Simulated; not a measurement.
# 2H-MoS2 hexagonal flake, bare edges (36 atoms): cost and accuracy of settings, part 2 of 2

One fixed geometry of 2H-MoS2 hexagonal flake, bare edges (36 atoms) is solved on a ladder of settings. A setting counts as converged where the r.m.s. difference of forces stays under 1 % of the r.m.s. force.

Kohn-Sham DFT, PBE, PAW (set soft_2), plane waves.

The cell: 12 Mo and 24 S. The main run has no spin polarisation.

So far. Step 5 (Dispersion D4): Forces differ from the reference by 63 meV/Å r.m.s., 8.2 % of their size. Step 6 (Cutoff 600 eV): Forces differ from the reference by 0.36 meV/Å r.m.s., 0.047 % of their size, well within a tolerance of 1 %; the energy by -0.55 meV/atom. It took 12 s and 11 cycles; the reference's time can't be set against it, since the two runs asked for unlike analyses.

## Step 7: The ladder side by side

Differences are against the plane-wave reference (Kohn-Sham DFT, PBE, PAW (set soft_2), plane waves), whose r.m.s. force component is 0.770 eV/Å. Energies are set beside the reference only for runs with its functional, potentials and electron count. Times are for 8 threads of AMD EPYC 9R45, shared host. The reference's time includes ELF and grids, which some other runs skip.

```tsv
run	Δ force, r.m.s. (meV/Å)	share of r.m.s. force (%)	Δ energy (meV/atom)	cycles	time	host memory (GiB)
reference	-	-	-	11	8.4 s	3.6
cutoff 300 eV	11.2	1.46	26.7	11	5.2 s	2.4
repeat of the reference	0.003	3.0e-4	0	11	7.8 s	3.6
dispersion D4	63.1	8.19	-	11	7.8 s	3.6
cutoff 600 eV	0.364	0.0473	-0.554	11	12 s	5.8
```

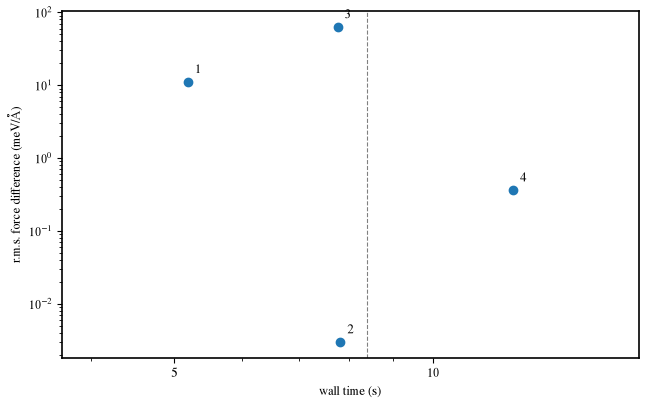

Force difference from the reference against wall time; the dashed line marks the reference's time. Points: 1 cutoff 300 eV; 2 repeat of the reference; 3 dispersion D4; 4 cutoff 600 eV.

## Step 8: The reference in detail

The comparisons rest on this run, so its electronic structure is set out here.

Neighbours are counted within 3.03 Å (S-Mo).

Length of the force by element and coordination:

```tsv
element	coordination	atoms	mean length of the force (eV/Å)	spread	least	most
Mo	all	12	1.66	0.802	0.619	2.90
Mo	4	6	2.41	0.251	2.13	2.90
Mo	6	6	0.898	0.271	0.619	1.41
S	all	24	0.912	0.375	0.151	1.52
S	2	12	0.933	0.211	0.557	1.39
S	3	12	0.891	0.486	0.151	1.52
```

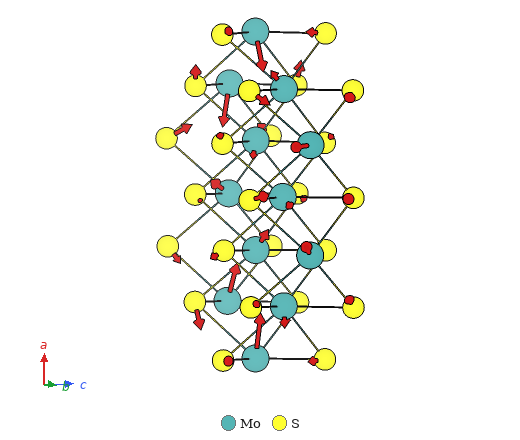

Forces as arrows; the longest in the cell is 2.90 eV/Å.

Löwdin charges by element and coordination (they lack the spilled electrons, 0.065 e an atom on average):

```tsv
element	coordination	atoms	mean charge (e)	spread	least	most
Mo	all	12	0.441	0.0594	0.333	0.501
Mo	4	6	0.464	0.0077	0.453	0.478
Mo	6	6	0.417	0.0768	0.333	0.501
S	all	24	-0.123	0.0927	-0.259	0.0028
S	2	12	-0.214	0.0188	-0.259	-0.177
S	3	12	-0.0318	0.0156	-0.0618	0.0028
```

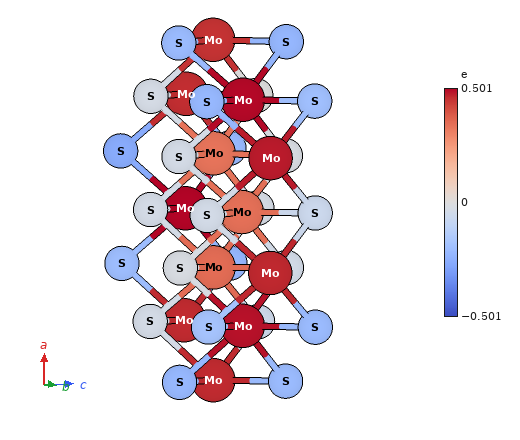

Atoms coloured by Löwdin charge.

States in the cell by windows of 1 eV, zero at the Fermi level; the larger projections on atomic orbitals stand beside the total:

```tsv
from (eV)	to (eV)	total	S p	Mo d
-10	-7	0.0	0.0	0.0
-7	-6	2.0	1.3	0.6
-6	-5	21.5	13.2	6.7
-5	-4	28.9	18.0	8.4
-4	-3	34.2	20.9	11.4
-3	-2	35.5	23.6	10.4
-2	-1	23.4	12.5	9.9
-1	0	22.9	12.3	9.5
0	1	30.5	8.1	19.5
1	2	23.9	8.3	14.2
```

Between -26 and -10 eV lie 48 more states.

The stored curve holds about 216 of the 312 electrons; the rest, give or take the few that broadening carries across the Fermi level, lie in deeper levels below its range.

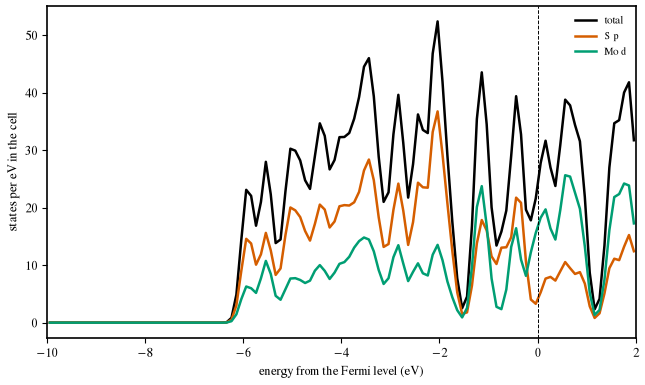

Total and projected density of states, with the broadening of the input.

The levels nearest the highest filled one (over half full), pooled over k-points and spins:

```tsv
level less the highest filled one (eV)	occupation
-0.360	2
-0.309	2.00
-0.272	2.00
-0.255	2.00
-0.0085	1.75
0	1.71
0.196	0.21
0.206	0.175
0.220	0.135
0.335	0.014
0.351	0.01
0.521	0
```

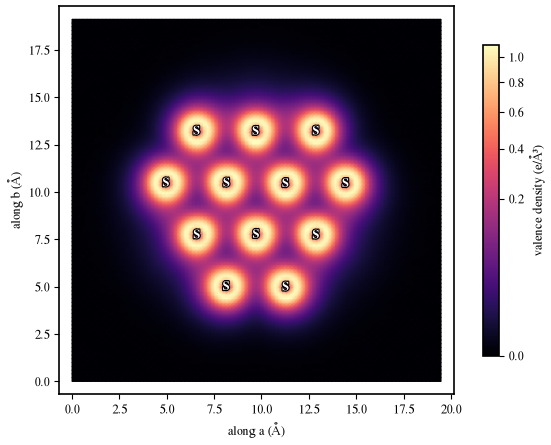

Valence density in the ab plane at fractional z = 0.378, with atoms of S within 0.2 Å of it. It is the smooth field of the valence electrons, not physical close to the nuclei. The colour scale is stretched toward low values.

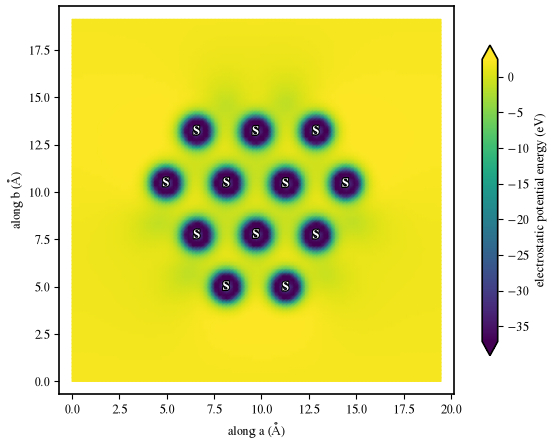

Electrostatic potential energy in the ab plane at fractional z = 0.378, with atoms of S within 0.2 Å of it. With pseudopotentials it is smooth inside the atoms' cores, unlike the true potential.

Mean Löwdin charges: Mo +0.44, S -0.12 e (they miss 0.75 % of the electrons, so they add up to more than the cell's charge). Charges this small depend on the projection, at times even in sign.

## Step 9: Structure statistics

These statistics describe the geometry on which the runs were made.

Normalised to the volume that the atoms fill. g(r), total and by pair (bins of 0.2 Å):

```tsv
r (Å)	total	S-S	S-Mo	Mo-Mo
2.30	2.19	0.00	4.93	0.00
2.50	2.09	0.00	4.70	0.00
2.70	0.00	0.00	0.00	0.00
2.90	0.00	0.00	0.00	0.00
3.10	3.31	5.32	0.00	8.49
3.30	0.16	0.27	0.00	0.35
3.50	0.00	0.00	0.00	0.00
3.70	0.00	0.00	0.00	0.00
3.90	0.92	0.00	2.06	0.00
4.10	0.18	0.00	0.40	0.00
4.30	0.06	0.14	0.00	0.00
4.50	0.94	2.10	0.00	0.00
4.70	0.00	0.00	0.00	0.00
4.90	0.00	0.00	0.00	0.00
5.10	1.15	0.00	2.58	0.00
5.30	0.00	0.00	0.00	0.00
5.50	0.62	0.93	0.00	1.84
5.70	0.00	0.00	0.00	0.00
5.90	0.00	0.00	0.00	0.00
6.10	0.00	0.00	0.00	0.00
6.30	0.68	1.25	0.00	1.10
6.50	0.00	0.00	0.00	0.00
6.70	0.41	0.00	0.93	0.00
6.90	0.03	0.04	0.04	0.00
7.10	0.18	0.41	0.00	0.00
7.30	0.00	0.00	0.00	0.00
7.50	0.13	0.00	0.30	0.00
7.70	0.00	0.00	0.00	0.00
```

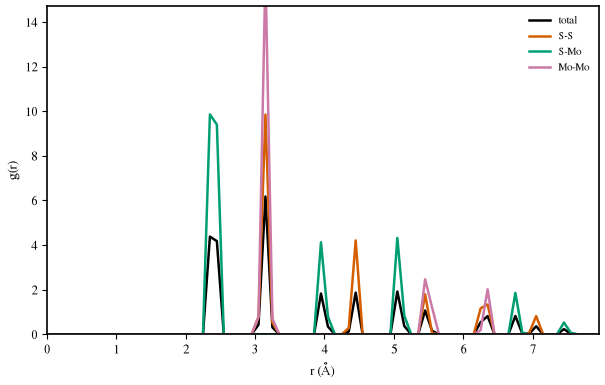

Pair distribution functions, with peaks cut at 14.

Bonds by pair of elements; cutoffs follow the first minimum of g(r), held within bounds set by covalent radii, and pairs that aren't listed don't count as bonded:

```tsv
pair A-B	cutoff (Å)	bonds	mean length (Å)	spread (Å)	shortest (Å)	B about A	A about B
S-Mo	3.03	60	2.40	0.029	2.33	2.5	5
```

How many atoms have how many bonded neighbours:

```tsv
element	mean	2	3	4	6
Mo	5	0	0	6	6
S	2.5	12	12	0	0
```

Bond angles, per cent of each kind in bins of 5°:

```tsv
angle (°)	S-Mo-S	Mo-S-Mo
75–80	4.8	0.0
80–85	57.1	100.0
85–90	0.0	0.0
90–95	0.0	0.0
95–100	0.0	0.0
100–105	0.0	0.0
105–110	0.0	0.0
110–115	0.0	0.0
115–120	0.0	0.0
120–125	0.0	0.0
125–130	0.0	0.0
130–135	15.9	0.0
135–140	22.2	0.0
```

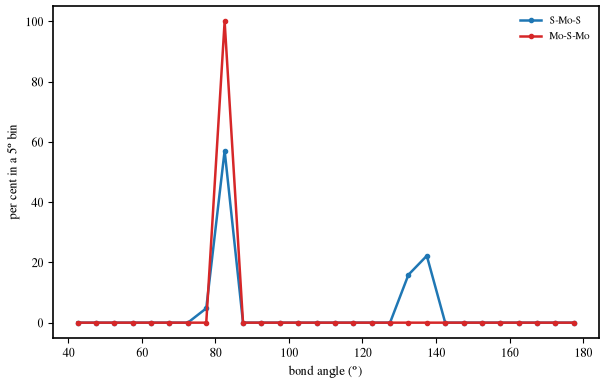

Distributions of the most common bond angles.

Bond angles (no mean is given where the spread exceeds 20°):

```tsv
angle	count	mean (°)	spread (°)
S-Mo-S	126	-	-
Mo-S-Mo	48	82.5	0.9
```

Bond length by coordination (bonds to H left out):

```tsv
element	coordination	atoms	mean bond length (Å)
Mo	4	6	2.40
Mo	6	6	2.4
S	2	12	2.40
S	3	12	2.40
```

Counting bonds as in the table, 50 % of Mo atoms have 4 and as many 6 and 50 % of S atoms have 2 and as many 3 bonded neighbours.

The surroundings of S24, picked at random, nearest first, numbered as they follow in the input and with coordinates relative to it.

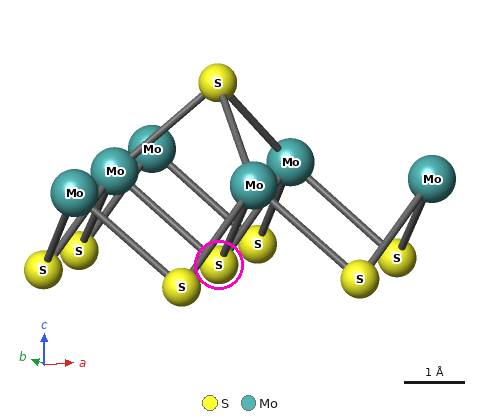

The atoms of the table, within 4.0 Å (arrows a, b, c point along x, y, z); some may hide others; the central atom is ringed.

```tsv
atom	x	y	z	distance (Å)	bonds	Löwdin charge (e)	Fx	Fy	Fz (eV/Å)
S24	0.00	0.00	0.00	0.00	3	-0.03	0.36	0.34	-0.21
Mo19	0.03	-1.79	1.56	2.37	6	0.33	-0.56	0.21	-0.16
Mo22	-1.54	0.96	1.54	2.38	6	0.34	-0.38	-0.35	0.42
Mo32	1.60	0.98	1.57	2.45	6	0.50	0.65	-0.32	-0.38
S23	0.00	0.05	3.09	3.09	3	-0.02	0.24	-0.22	0.33
S21	-1.55	-2.68	0.00	3.10	3	-0.03	-0.15	-0.13	0.17
S12	-3.11	0.03	0.03	3.11	3	-0.02	-0.27	0.20	-0.55
S31	1.61	-2.71	0.01	3.16	3	-0.03	0.90	-0.61	0.20
S34	3.17	0.01	-0.01	3.17	2	-0.21	0.16	-0.51	0.52
S27	-1.57	2.76	-0.02	3.18	3	-0.04	0.29	1.35	0.55
S36	1.61	2.78	-0.04	3.21	2	-0.22	-0.62	0.58	0.79
Mo7	-3.16	-1.77	1.55	3.94	6	0.35	0.80	-0.35	0.63
Mo29	3.20	-1.78	1.55	3.98	4	0.45	-1.98	1.17	0.07
Mo25	0.04	3.72	1.53	4.03	4	0.48	-0.20	-2.89	-0.06
```

The column of bonds counts only the pairs S-Mo within 3.03 Å; other neighbours, such as metal atoms beside each other in a compound, aren't counted, and periodic images can show an atom twice.

## Step 10: Outcome

```yaml
free_energy_per_atom: -2253.5441 eV/atom
r_m_s_force_component: 0.7698 eV/Å
wall_time_of_the_5_dft_runs: 42 s
```

In words: Tightening the reference moves its forces by 0.047 % with a cutoff of 600 eV, within the tolerance. Of the other numerical variants, cutoff 300 eV (1.5 %) lies over 1 %. The change to dispersion D4 moves the forces by 63 meV/Å r.m.s. (8.2 %).

Levels near the Fermi energy are neither full nor empty under the smearing, so no gap is quoted. Counting bonds as in the table, 50 % of Mo atoms have 4 and as many 6 and 50 % of S atoms have 2 and as many 3 bonded neighbours.

Caveats: The geometry was built by rule, was displaced at random and isn't relaxed at this level: its force components are 0.77 eV/Å r.m.s.

[Logs are printed without paths, hosts, clocks, repeated set-up lines and the standing remarks that a program may print on its own settings, such as how far it seeks lower states.]

[Hosts, paths, dates, database ids (printed as entryN), source tags and the programs' standing remarks are cut or masked in the printed files.]
